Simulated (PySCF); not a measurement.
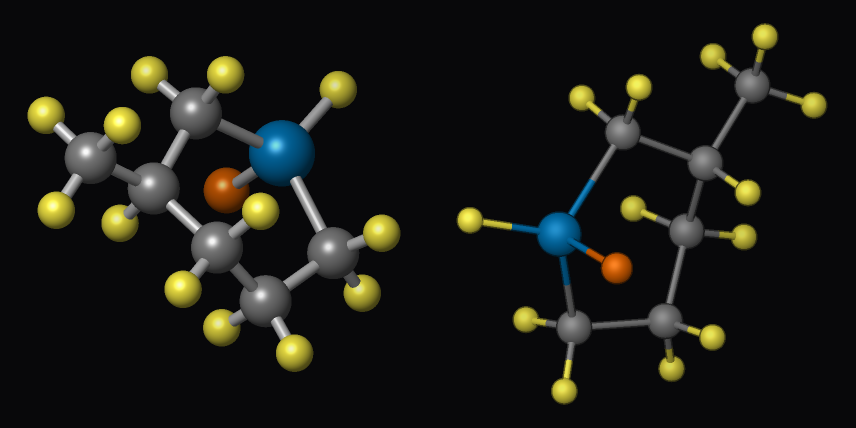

The same structure drawn twice, from different directions. Colours: carbon grey, germanium blue, fluorine orange, hydrogen yellow.

The computed structure is the end point of a GFN2-xTB optimisation. No frequency run is at hand to confirm it as a minimum.

> Which formula does it have?

C6H13FGe, 21 atoms: 6 carbon, 13 hydrogen, 1 fluorine and 1 germanium.

> What is its SMILES?

C[C@@H]1CC[CH2][Ge@@H]([F])[CH2]1

The parts below concern this one geometry. Atoms keep their numbers from picture to picture.

### Shape

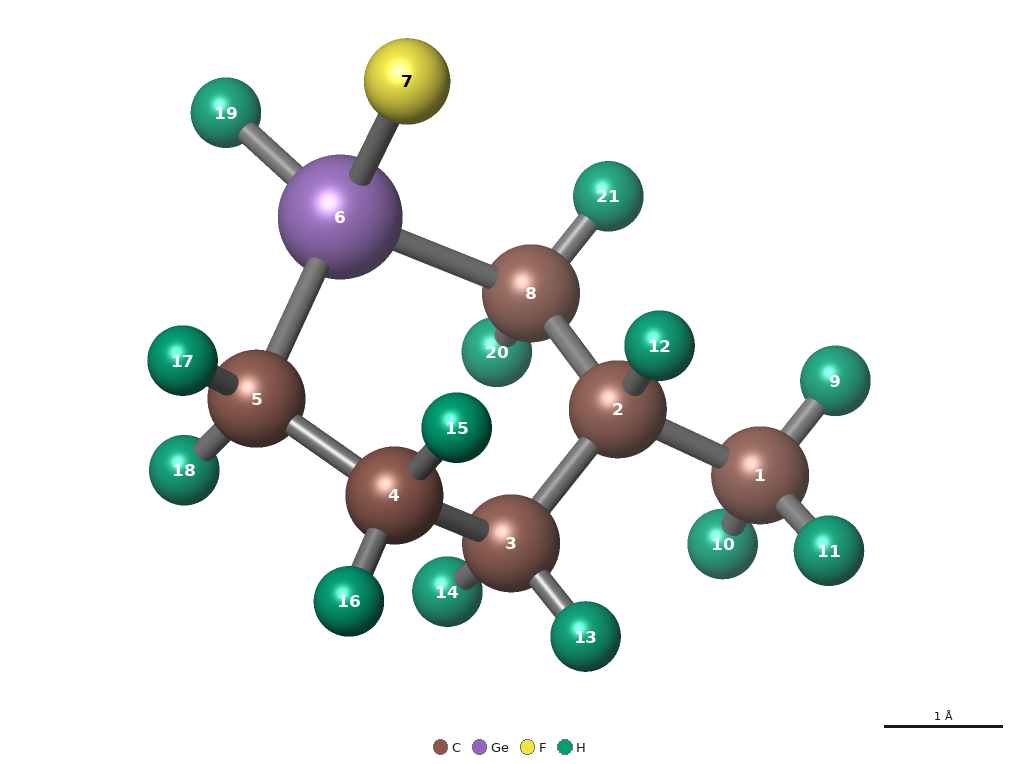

Numbered structure. No frequency run is at hand to confirm it as a minimum.

> How are the neighbours of atom 3 arranged?

C3 has 4 neighbours (C2 at 1.53, C4 at 1.53, H13 at 1.09, H14 at 1.09 Å); the arrangement is tetrahedral.

> What is the geometry at C1?

C1 has 4 neighbours (C2 at 1.53, H9 at 1.09, H10 at 1.09, H11 at 1.09 Å); the arrangement is tetrahedral.

> Describe the coordination of atom 8.

C8 has 4 neighbours (C2 at 1.53, Ge6 at 1.98, H20 at 1.09, H21 at 1.09 Å); the arrangement is tetrahedral.

> Describe the coordination of atom 2.

C2 has 4 neighbours (C1 at 1.53, C3 at 1.53, C8 at 1.53, H12 at 1.10 Å); the arrangement is tetrahedral.

> What is the dihedral angle C2–C3–C4–C5?

75° in size, that is gauche.

### Ring current

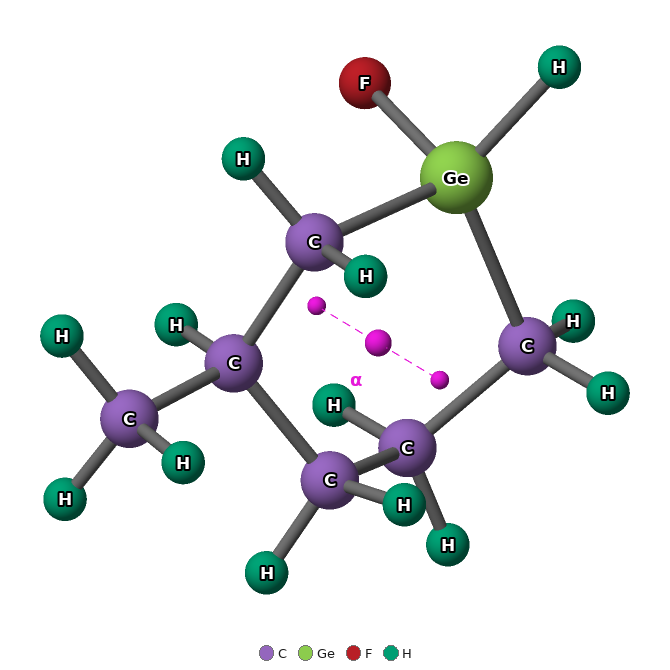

The small points mark where nucleus-independent chemical shifts (NICS) were computed: at the centre of each lettered ring and 1 Å above and below it. No frequency run is at hand to confirm it as a minimum. Properties computed with GIAO PBE0/pcSseg-1 NMR shielding, non-relativistic, gas phase (PySCF 2.14.0).

Give NICS(0), NICS(1) and the out-of-plane component NICS(1)zz for each ring (means of the two sides).

```tsv
ring	members	NICS(0)	NICS(1)	NICS(1)zz
α	C5Ge	−1.2	−1.5	5.2
```

Values in ppm.

> What do the values say about the ring currents?

Ring α: weak, as in a non-aromatic ring. NICS is one index among several.

### Electronic properties

No frequency run is at hand to confirm it as a minimum. Level of theory: PBE0/pcSseg-1, gas phase (PySCF 2.14.0).

> Estimate the HOMO–LUMO gap.

8.52 eV.

> Estimate the HOMO energy (Kohn–Sham orbital).

−7.77 eV.

> Estimate the dipole moment.

2.73 D.

### NMR shielding

The questions are on isotropic NMR shieldings of the C atoms. No frequency run is at hand to confirm it as a minimum. Level of theory: GIAO PBE0/pcSseg-1 NMR shielding, non-relativistic, gas phase (PySCF 2.14.0).

> Which C atom is the most shielded (lowest chemical shift)?

C5 (165.0 ppm).

> Which C atom is the least shielded (highest chemical shift)?

C3 (145.8 ppm).

> How wide is the range of C shifts?

19.2 ppm.

Give the isotropic NMR shieldings of the C atoms atom by atom.

| atom | σ (ppm) |
| --- | --- |
| C1 | 156.8 |
| C2 | 151.7 |
| C3 | 145.8 |
| C4 | 158.5 |
| C5 | 165.0 |
| C8 | 155.7 |

### Quadrupole coupling

No frequency run is at hand to confirm it as a minimum. Electric field gradients from the ground-state density, PBE0/pcSseg-1 (PySCF 2.14.0), non-relativistic apart from any core potentials.

Give the largest field-gradient component, the quadrupole coupling constant and the asymmetry for 73Ge at Ge6 (Q = −196 mb), 2H at H9 (Q = 2.86 mb), 2H at H10 (Q = 2.86 mb), 2H at H11 (Q = 2.86 mb), 2H at H12 (Q = 2.86 mb).

```csv
atom,V_zz (a.u.),e²qQ/h (MHz),η
Ge6,2.215,−102.0,0.13
H9,0.315,0.212,0.02
H10,0.313,0.211,0.02
H11,0.315,0.212,0.02
H12,0.290,0.195,0.01
```

The geometry is semi-empirical. Around Ge such bond lengths and angles can be off by a tenth of an ångström or more and by several degrees, and values that hang on the shape move with them.

The PBE0/pcSseg-1 NMR shielding run behind this (21 atoms in its input) needed 50 s (wall time) on one thread (processor not recorded).
